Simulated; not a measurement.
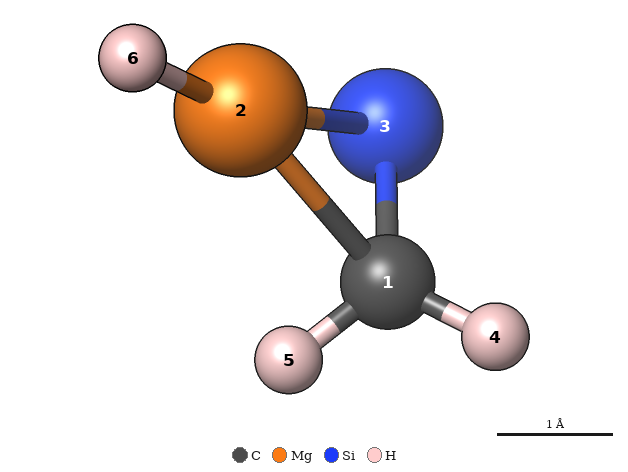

Orthographic view with a scale bar. Charge 0, doublet. The computed structure is the end point of a PBE-D4/def2-SVP optimisation. No frequency run is at hand to confirm it as a minimum.

Reconstruct the coordinates (Å) as seen: x to the right, y up, z towards the viewer, origin at the mean of the atomic positions.

```xyz
6
CH3MgSi
C    0.58  -0.61  -0.51
Mg  -0.71   0.89   0.66
Si   0.55   0.75  -1.71
H    1.51  -1.09  -0.15
H   -0.29  -1.29  -0.30
H   -1.65   1.34   2.01
```

Cost: the run behind this (6 atoms in its input) took 12 s on 2 threads of Arm Neoverse V1. The host was shared, and the program was a development build.
